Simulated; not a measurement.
# Single-point calculation of Pd

- system: Pd (Fm-3m, 1 atom in the cell)
- method: DFT HSE06, scalar-relativistic, plane waves, PAW, no spin polarisation (unnamed code)

It belongs to a series of runs on one base structure; here: volume 14.855 Å³/atom.

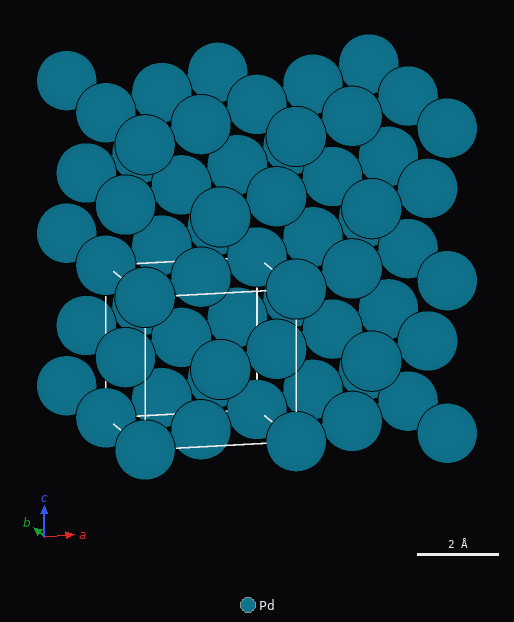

*The input geometry (spheres-only view of the cell 4 times as large as that of the calculation, set on its symmetry axes, repeated 2 × 2 × 2, seen at an oblique angle).*

## The input
```yaml
crystal:
  lattice:
    - [0.0, 1.951094801, 1.951094801]
    - [1.951094801, 0.0, 1.951094801]
    - [1.951094801, 1.951094801, 0.0]
  atoms:
    - { symbol: Pd, position: [0.0, 0.0, 0.0] }
basis:
  ecutwfc: 600
  ecutrho_ratio: 5
kpoints:
  mp_grid: { grid: [10, 10, 10] }
hamiltonian:
  xc: hse06
scf:
  occupations: { method: gaussian, width: 0.05 }
output:
  forces: true
  stress: true
  eigenvalues: true
```

Machine: 4 threads of an x86-64 CPU, shared host.

## Output
```
Warning: output.stress: scf.convergence.dr2_threshold = 1e-7 eV (the SCF's general default) is looser than the 1e-10 eV advised for a printed stress (1e-10 eV for each atom of the cell: 1). What an SCF threshold leaves in a stress goes as its square root, and in the free energy as the threshold itself, and one threshold admits the most on a small cell: of the crystals measured, under no hybrid functional and no lock of the moments, on runs that ended without the residual-converged pass, on stresses that held no estimate of that error, the worst erred by over 100 MPa in a component at 1e-7 eV an atom and by under 5 at 1e-10. Set scf.convergence.dr2_threshold to 1e-10 eV or tighter. The threshold is an SCF's pass mark: one that does not reach it within its budget of iterations ends unconverged, or closes short of it on a stop that the run arms, and scf.convergence.dr2_threshold's page says what that costs each kind of run
Warning: output.stress: scf.exx.energy_threshold = 1e-6 eV is looser than the 1e-8 eV advised for a stress under a hybrid functional (1e-8 eV for each atom of the cell: 1). Every SCF of the exchange loop can meet its threshold on dr2 while the loop round them stops early: no threshold on dr2 bounds what that leaves in the stress. Set scf.exx.energy_threshold to 1e-8 eV or tighter. The threshold is the loop's pass mark: a loop that does not reach it within its budget of cycles ends unconverged, and scf.exx.energy_threshold's page has the law
Engine: dft, x86_64-unknown-linux-gnu
Pseudopotentials: kind: paw
Pseudopotential: Pd, paw, valence charge 18, recommended cutoff 420 eV (normal), Pd.paw
Functional definition: HSE06
  parameter a = 0.25
  parameter omega = 0.11/bohr
  exchange = pbe_x - a*pbe_x_sr(omega) + a*exact_x_sr(omega)
  correlation = pbe_c
Crystal: 1 atoms, lattice volume = 14.855 Å³
Basis set: ecut = 600 eV, 531 PW (Γ), exchange–correlation on 50×50×50 points (8 copies of the dense FFT grid, shifted against one another)
Bands: 13, of which v1, the nominal top of the filled ones, is band 9 counted from 1 (8 counted from 0)
Symmetry: 48 space group operations
Space group: Fm-3m (ITA 225), of the structure as read, at distance tolerance 2.5e-5 Å
k-points: 47 of 1000
Non-local potential: Pd, projectors of the file, l = 0: 2, l = 1: 2, l = 2: 2, l = 3: 1
PAW form: soft (Blöchl's): semilocal exchange-correlation on the pseudo side does not see the compensation charge
PAW frozen core: Pd, regenerated for the run's functional, and the local potential with it (the file was generated under x = pbe(κ = 0.804, μ = 0.2195149727645171), c = pbe(β = 0.06672455060314922))
PAW one-centre angular grid: Pd, 590 points (default); XC on 64 Gauss nodes
Initial density: superposition of atomic densities (neutral atoms: chi_scale 0, normalization atom), corrected by the library's trained network
Initial wavefunctions: pseudopotential atomic-orbital guess
Functional: x = pbe(κ = 0.804, μ = 0.2195149727645171), c = pbe(β = 0.06672455060314922), warm-up for x = pbe(κ = 0.804, μ = 0.2195149727645171) + 0.25 (exact − pbe) at short range (hse, ω = 0.20786987370883472 Å⁻¹), c = pbe(β = 0.06672455060314922); HSE06 as pw.x's `hse` composes it (authors' and Libxc's form: `xc: wpbeh`)
SCF iter   1: F=—  HF=-6972.858801 eV  |F-HF|=—  |Δ(HF+E_count)|=         —  Δρ=3.82e-3  dr2=7.07e-4  ethr=1.77e-3  ⟨swp⟩=7.9  Hψ=2781  notcnv=0
preconditioner: auto → none  [metal: Δε(μ)=0.037 eV  Ē_g=14.195 eV  σ=0.050 eV  W_gap=0.39  n_scr=8 (ndim 8)  ℏωp=30.5 eV  f_vac=0.000  D(μ)=1.41/eV (n_scr^D=14)  sad-step TF]
SCF iter   2: F=—  HF=-6972.858949 eV  |F-HF|=—  |Δ(HF+E_count)|=   1.48e-4  Δρ=2.12e-3  dr2=2.26e-4  ethr=3.93e-6  ⟨swp⟩=3.3  Hψ=1439  notcnv=0  defer=2
iter 3 solved again at ethr=1.60e-8 eV; its pass at ethr=1.25e-6 eV (dr2=2.89e-6 eV) is discarded
SCF iter   3: F=—  HF=-6972.858971 eV  |F-HF|=—  |Δ(HF+E_count)|=   2.20e-5  Δρ=1.51e-4  dr2=2.71e-6  ethr=1.60e-8  ⟨swp⟩=2.6  Hψ=2147  notcnv=0  defer=1
SCF iter   4: F=—  HF=-6972.858971 eV  |F-HF|=—  |Δ(HF+E_count)|=   9.24e-7  Δρ=1.61e-4  dr2=3.10e-6  ethr=1.51e-8  ⟨swp⟩=3.0  Hψ=1409  notcnv=0  defer=1
SCF iter   5: F=—  HF=-6972.858971 eV  |F-HF|=—  |Δ(HF+E_count)|=   8.14e-7  Δρ=3.22e-5  dr2=1.25e-7  ethr=1.51e-8  ⟨swp⟩=2.9  Hψ=1120  notcnv=0  defer=2
SCF iter   6: F=-6972.858971 eV  HF=-6972.858971 eV  |F-HF|=5.18e-10  |Δ(HF+E_count)|=   2.96e-8  Δρ=2.60e-6  dr2=5.58e-10  ethr=6.94e-10  ⟨swp⟩=3.0  Hψ=1274  notcnv=0  defer=2
SCF 1 converged in 6 iterations: F = -6972.858971 eV  dr2 = 5.58e-10
  greatest PAW one-centre occupation: 0.999 electrons in one spin orbital (limit 2), on the Pd atom at site 0 (counted from 0), in its partial waves of l = 0
Initial density: handed on by an earlier stage of this run
Initial wavefunctions: those handed on with the density
Functional: x = pbe(κ = 0.804, μ = 0.2195149727645171) + 0.25 (exact − pbe) at short range (hse, ω = 0.20786987370883472 Å⁻¹), c = pbe(β = 0.06672455060314922); HSE06 as pw.x's `hse` composes it (authors' and Libxc's form: `xc: wpbeh`)
Exchange kernel: α = 0.2500, screened, ω = 0.2079 Å⁻¹, Wigner–Seitz truncation, v(0) = 1046.9029 eV·Å³, q-mesh 10×10×10, nearest image of the exchange supercell L = 27.59 Å, pair-density grid 15×15×15, without the augmentation charges, whose exchange is taken in its separable form by FFT convolution over the k-point mesh (sized by the pseudopotential files, 18×18×18 at the most), smooth part of the exact exchange by density-matrix convolution
Frozen-core exchange: fock
iter 1 solved again at ethr=1.80e-4 eV; its pass at ethr=1.00e-1 eV (dr2=3.24e-2 eV) is discarded
SCF iter   1: F=—  HF=-6975.255411 eV  |F-HF|=—  |Δ(HF+E_count)|=         —  Δρ=1.72e-2  dr2=3.83e-2  ethr=1.80e-4  ⟨swp⟩=3.1  Hψ=2518  notcnv=0
preconditioner: auto → none  [metal: Δε(μ)=0.071 eV  Ē_g=16.031 eV  σ=0.050 eV  W_gap=0.50  n_scr=8 (ndim 8)  ℏωp=30.5 eV  f_vac=0.000  D(μ)=0.84/eV (n_scr^D=8)]
SCF iter   2: F=—  HF=-6975.245339 eV  |F-HF|=—  |Δ(HF+E_count)|=   1.01e-2  Δρ=8.13e-3  dr2=5.70e-3  ethr=1.80e-4  ⟨swp⟩=3.0  Hψ=1493  notcnv=0
SCF iter   3: F=—  HF=-6975.252223 eV  |F-HF|=—  |Δ(HF+E_count)|=   6.88e-3  Δρ=4.93e-3  dr2=2.36e-3  ethr=2.30e-5  ⟨swp⟩=3.0  Hψ=1307  notcnv=0
SCF iter   4: F=—  HF=-6975.251452 eV  |F-HF|=—  |Δ(HF+E_count)|=   7.71e-4  Δρ=1.59e-3  dr2=2.69e-4  ethr=1.11e-5  ⟨swp⟩=2.0  Hψ=1042  notcnv=0
SCF iter   5: F=—  HF=-6975.251895 eV  |F-HF|=—  |Δ(HF+E_count)|=   4.43e-4  Δρ=1.09e-3  dr2=1.87e-4  ethr=7.72e-7  ⟨swp⟩=3.0  Hψ=1252  notcnv=0
SCF iter   6: F=-6975.251844 eV  HF=-6975.251844 eV  |F-HF|=4.40e-8  |Δ(HF+E_count)|=   5.10e-5  Δρ=1.01e-4  dr2=1.45e-6  ethr=7.72e-7  ⟨swp⟩=3.0  Hψ=1261  notcnv=0
SCF 2 stopped early in 6 iterations: F = -6975.251844 eV  dr2 = 1.45e-6
  greatest PAW one-centre occupation: 1.001 electrons in one spin orbital (limit 2), on the Pd atom at site 0 (counted from 0), in its partial waves of l = 0
hybrid outer 1: dexx = +1.047e-2 eV, tail = 3.97e-5 eV
Exchange kernel: α = 0.2500, screened, ω = 0.2079 Å⁻¹, Wigner–Seitz truncation, v(0) = 1046.9029 eV·Å³, q-mesh 10×10×10, nearest image of the exchange supercell L = 27.59 Å, pair-density grid 15×15×15, without the augmentation charges, whose exchange is taken in its separable form by FFT convolution over the k-point mesh (sized by the pseudopotential files, 18×18×18 at the most), smooth part of the exact exchange by density-matrix convolution
Frozen-core exchange: fock
SCF iter   1: F=—  HF=-6975.252247 eV  |F-HF|=—  |Δ(HF+E_count)|=         —  Δρ=3.12e-4  dr2=1.01e-5  ethr=1.10e-6  ⟨swp⟩=3.4  Hψ=1604  notcnv=0
preconditioner: auto → none  [insulator: Δε(μ)=0.114 eV  Ē_g=15.965 eV  σ=0.050 eV  W_gap=0.61  n_scr=8 (ndim 8)  ℏωp=30.5 eV  f_vac=0.000  D(μ)=0.98/eV (n_scr^D=14)]
SCF iter   2: F=—  HF=-6975.252244 eV  |F-HF|=—  |Δ(HF+E_count)|=   2.44e-6  Δρ=7.27e-5  dr2=2.86e-7  ethr=4.77e-8  ⟨swp⟩=3.0  Hψ=1266  notcnv=0
SCF iter   3: F=—  HF=-6975.252245 eV  |F-HF|=—  |Δ(HF+E_count)|=   6.55e-7  Δρ=3.26e-5  dr2=1.16e-7  ethr=7.73e-10  ⟨swp⟩=3.0  Hψ=1441  notcnv=0  defer=1
SCF iter   4: F=-6975.252245 eV  HF=-6975.252245 eV  |F-HF|=4.12e-10  |Δ(HF+E_count)|=   3.35e-8  Δρ=2.49e-6  dr2=6.60e-9  ethr=5.17e-10  ⟨swp⟩=3.0  Hψ=1248  notcnv=0
SCF 3 converged in 4 iterations: F = -6975.252245 eV  dr2 = 6.60e-9
  Residual-converged pass: ⟨swp⟩=3.0  Hψ=1284  notcnv=0  max |occ|·‖R‖ = 2.4e-6 eV (tolerance 2.4e-6 eV)  dr2=6.57e-9  dr2_onsite=1.37e-10  max |Δocc| = 1.1e-10
```

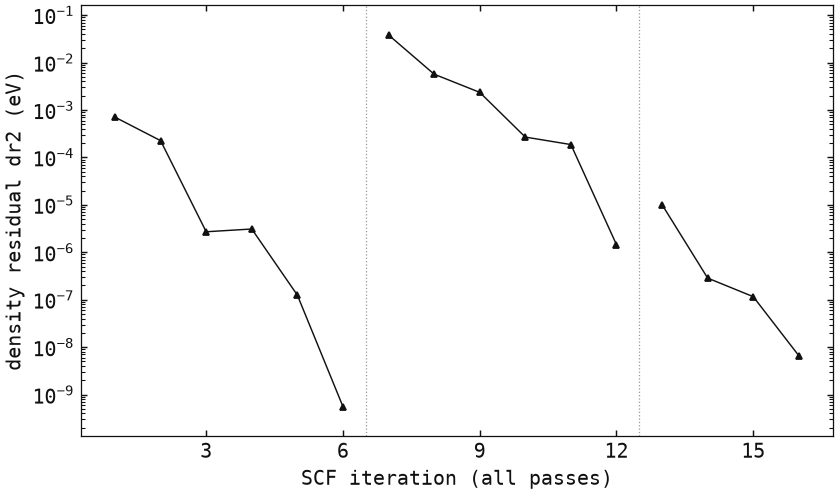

*Convergence of the self-consistent field: density residual dr2 against the SCF iteration. The run starts with a semilocal functional; after that each stretch between dotted lines is one SCF of the hybrid functional between two exact rebuilds of the exchange operator by the outer loop. Early passes are stopped at a loose threshold.*

The passes take 6, 6 and 4 iterations.

```
hybrid outer 2: dexx = +1.159e-6 eV, tail = 4.33e-8 eV, Δε = 3.34e-3 eV (about 1.15e-4 eV left of the loop's levels)
hybrid SCF converged: 2 outer / 10 inner (+6 warm-up), last move |dexx| = 1.16e-6 eV, tail = 4.33e-8 eV
Stability not checked: this state was not tested for a lower state beside it, because the functional holds exact exchange (a hybrid, or Hartree-Fock), whose exchange loop this test does not read (fock_operator; see scf.lower_state_search)
Free energy (F): -6975.252245 eV
Frozen-core exchange: fock
Harris-Foulkes:  -6975.252245 eV  (|F-HF|=4.12e-10)
Internal energy: -6975.251015 eV  (E = F + TS)
E sigma→0 (E₀):  -6975.251630 eV
Entropy (-TS):   -0.001231 eV (-1.231 meV/atom)
Fermi energy:    18.868882 eV
--- Per-component energies (eV) ---
  E_band       = -181.866751
  E_kinetic    = 516.617509
  E_local      = -1764.660076  (includes V_loc(G=0)·N_el)
  E_nonlocal   = 217.249887
  E_hartree    = 719.166749
  E_xc         = -135.382362
  E_vxc        = -168.366984  (∫ρ·V_xc dr)
  E_exx        = -70.803691  (= α·E_x^exact, valence–valence)
  E_paw        = -3716.036548  (= ΣΔE_a)
  E_vpaw       = -279.433509  (= ΣTr[D̂ρ^β])
  E_aug_tail   = 0.000013  (compensation charges beyond the density's cutoff)
  E_ewald      = -2740.846555
  E_core_change = -0.555939  (= ΣΔE_core)
  E_smearing   = -0.001231  (= −TS)
  E_closure    = -0.000001  (closes the sum)
  Σ components = -6975.252245   (vs F -6975.252245, Δ=9.09e-13)
--- Forces (eV/Å), atoms counted from 1 ---
  atom   1  Pd     0.00000000    -0.00000000     0.00000000
  max |Σ_I F_I| component: 1.15e-31 eV/Å
--- Stress (GPa, compression-positive) ---
        0.525148      -0.000000       0.000000
       -0.000000       0.525148       0.000000
        0.000000       0.000000       0.525148
  P = ⅓ Tr σ = 0.5251 GPa (5.251 kbar)
--- Band table (eV; the first three rows and the last of 47) ---
  k-point 0: bands = ["-69.4152", "-33.5303", "-33.5303", "-33.5303", "11.5330", "15.6259", "15.6259", "15.6259", "17.1865", "17.1865", "37.3266", "42.2079", "42.2079"]
  k-point 1: bands = ["-69.4094", "-33.5769", "-33.5380", "-33.5380", "11.9385", "15.5131", "15.7595", "15.7595", "17.1418", "17.1418", "37.7034", "40.2837", "42.6514"]
  k-point 2: bands = ["-69.3940", "-33.6991", "-33.5583", "-33.5583", "12.8866", "15.5111", "15.9291", "15.9291", "17.2494", "17.2494", "36.6977", "38.6014", "43.7510"]
  k-point 46: bands = ["-69.3331", "-33.8998", "-33.8163", "-33.7263", "13.7857", "14.4297", "15.9656", "17.3269", "19.3326", "27.7247", "30.5357", "30.8563", "32.0085"]
```

## Key numbers

| quantity | value |
| --- | --- |
| outcome | converged |
| space group (tolerance 0.01 Å) | Fm-3m (225) |
| electrons treated | 18 |
| free energy | −6975.2522 eV |
| Fermi energy | 18.869 eV |
| pressure | 0.53 GPa |
| largest force (length of the vector) | under 0.001 eV/Å |
| wall time | 23 s (CPU time 79 s) |
| peak memory | 2.3 GiB |

Warnings of the run: the exchange loop's threshold is looser than advised for the stress; the SCF threshold is looser than advised for the printed stress.
